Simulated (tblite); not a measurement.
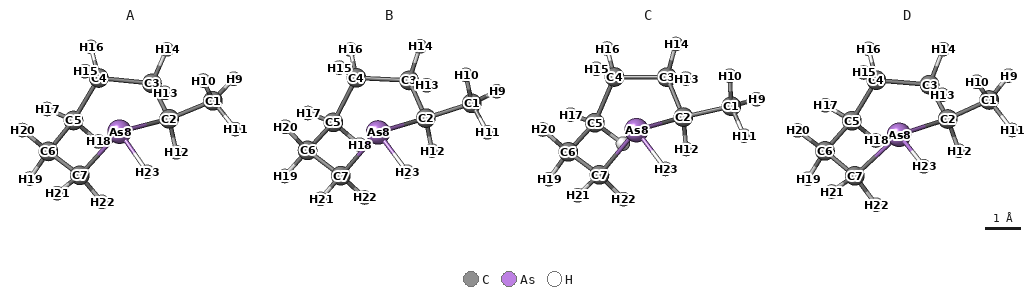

4 geometries from one relaxation of C₇H₁₅As, in shuffled order. A ball-and-stick model, seen from a free direction.

All numbers below come from tblite 0.8.0, GFN2-xTB geometry optimisation, gas phase. 

**Put them in the order of the run, from the start to the converged end.**

D, A, B, C. They are steps 0, 12, 32, 96, at +86.4 kJ/mol, +16.1 kJ/mol, +3.04 kJ/mol relative to the last. Over 96 geometry steps the energy falls by 86.4 kJ/mol. H9 moves most after the best rigid fit: 0.75 Å. Largest moves by element: H 0.75 Å, C 0.31 Å, As 0.27 Å. Near-neighbour distances that change, for instance: C4–As8 2.816 → 3.086 Å, As8–H23 1.577 → 1.516 Å, C2–As8 1.962 → 2.003 Å, C4–H16 1.124 → 1.093 Å. Bond angles that change, for instance: C7–As8–H23 106.1° → 92.5°, C2–As8–H23 105.7° → 93.3°, C2–As8–C7 106.2° → 94.8°. Among other motions, torsion angles change about C1–C2 by about 30°, C2–C3 by about 25°. Cost: 1.5 s on 1 thread of Arm Neoverse N1, with other jobs on the host.
